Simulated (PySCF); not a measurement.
**Run report: C3H7ClO, excited-state calculation**

- system: C3H7ClO (2-chloroethyl methyl ether), SMILES COCCCl
- method: TDA HCTH407/def2-SVPD, vertical, gas phase, core orbitals frozen in the response (PySCF 2.14.0)

Some settings of this run were made unusual or wrong on purpose. The geometry comes from this level: GFN2-xTB.

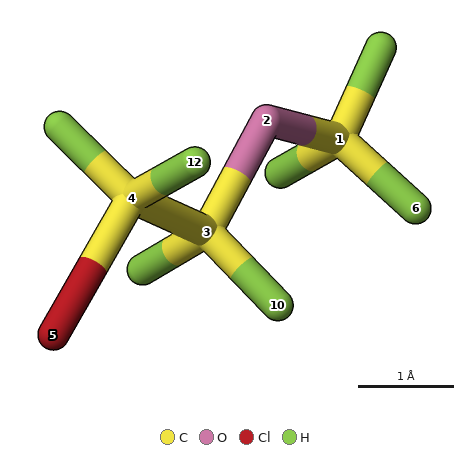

**Figure 1.** The input geometry (stick view, seen at a tilt; atoms are numbered from 1 in the order of the input). Bond lengths as drawn: C–C 1.52 Å, C–Cl 1.77 Å, C–H 1.09 to 1.10 Å and C–O 1.41 Å.

### Input
```
{"job": {"kind": "uv", "xc": "HCTH407", "basis": "def2-SVPD", "nstates": 6, "ntriplets": 2, "tda": true, "scf": {"guess": "1e", "max_cycle": 51}}, "charge": 0, "multiplicity": 1}
C     -1.882105     0.418221    -0.033762
O     -0.678056     0.053760     0.593881
C      0.402162    -0.040014    -0.303909
C      1.630414    -0.438377     0.499183
Cl     3.037909    -0.574723    -0.572584
H     -1.798686     1.400060    -0.515055
H     -2.636796     0.459048     0.748240
H     -2.176291    -0.320044    -0.789385
H      0.195784    -0.794057    -1.079448
H      0.574105     0.925956    -0.803823
H      1.478120    -1.405355     0.977096
H      1.854638     0.314840     1.253540
```

The first line tells a small driver script what to run in PySCF; the rest is the geometry in Å.

Launched with:
```bash
OMP_NUM_THREADS=1 python <driver script> task.json out
```

### What the program printed
```
final grid: 94184 points
cycle   1  E = -525.9125882122  dE =  8.143e+01  |g| = 1.241e+01  |ddm| = 2.742e+02
cycle   2  E = -533.4429134327  dE = -7.530e+00  |g| = 1.110e+01  |ddm| = 2.698e+02
cycle   3  E = -581.4563585939  dE = -4.801e+01  |g| = 1.526e+01  |ddm| = 6.467e+01
cycle   4  E = -644.9515854614  dE = -6.350e+01  |g| = 4.145e+00  |ddm| = 4.144e+01
cycle   5  E = -607.0831844868  dE =  3.787e+01  |g| = 1.062e+01  |ddm| = 2.874e+01
cycle   6  E = -637.1451584651  dE = -3.006e+01  |g| = 6.735e+00  |ddm| = 2.412e+01
cycle   7  E = -643.6660708642  dE = -6.521e+00  |g| = 4.756e+00  |ddm| = 6.646e+00
cycle   8  E = -652.5579519397  dE = -8.892e+00  |g| = 2.208e+00  |ddm| = 8.969e+00
cycle   9  E = -650.8417131087  dE =  1.716e+00  |g| = 2.292e+00  |ddm| = 1.533e+01
cycle  10  E = -653.6499413232  dE = -2.808e+00  |g| = 5.001e-01  |ddm| = 1.510e+01
cycle  11  E = -653.7050140834  dE = -5.507e-02  |g| = 3.016e-01  |ddm| = 1.011e+00
cycle  12  E = -653.7262627443  dE = -2.125e-02  |g| = 1.136e-01  |ddm| = 5.008e-01
cycle  13  E = -653.7291938692  dE = -2.931e-03  |g| = 3.766e-02  |ddm| = 1.777e-01
cycle  14  E = -653.7294654054  dE = -2.715e-04  |g| = 1.237e-02  |ddm| = 5.310e-02
cycle  15  E = -653.7295001329  dE = -3.473e-05  |g| = 2.869e-03  |ddm| = 2.031e-02
cycle  16  E = -653.7295019683  dE = -1.835e-06  |g| = 9.716e-04  |ddm| = 5.086e-03
cycle  17  E = -653.7295021708  dE = -2.025e-07  |g| = 3.908e-04  |ddm| = 1.610e-03
cycle  18  E = -653.7295022099  dE = -3.912e-08  |g| = 3.503e-05  |ddm| = 6.290e-04
cycle  19  E = -653.7295022102  dE = -2.926e-10  |g| = 1.282e-05  |ddm| = 1.000e-04
converged SCF energy = -653.7295022102

Static polarisability (au): isotropic 60.296, principal 50.897 54.513 75.480

Singlet excitations
state   eV       nm        f      main configurations
  1   5.8359    212.5   0.00361   H->L 1.00
  2   6.2561    198.2   0.02051   H->L+1 1.00
  3   6.6697    185.9   0.00660   H->L+2 1.00
  4   6.8955    179.8   0.00034   H-1->L 0.87, H-1->L+1 0.12
  5   6.9471    178.5   0.00110   H-2->L 0.89, H-2->L+1 0.10
  6   7.0509    175.8   0.02868   H->L+3 0.98

Triplet excitations (Tamm-Dancoff, eV): 5.7769 6.3906
```

### What the run reported

```tsv
quantity	value
outcome	converged
total energy	−653.729502 hartree
HOMO	−6.46 eV
LUMO	−0.68 eV
dipole moment	1.83 D
mean polarisability	60.30 a.u.
lowest singlet excitation	5.84 eV
hardware	1 CPU thread, shared host
wall time	24 s
peak memory	0.52 GiB
```

### Diagnosis

Some settings of this run were drawn to be unusual or wrong. It converged; results that depend on the unusual settings are not reference values.

Hardware: one thread of Arm Neoverse V1. The machine was shared with other jobs.
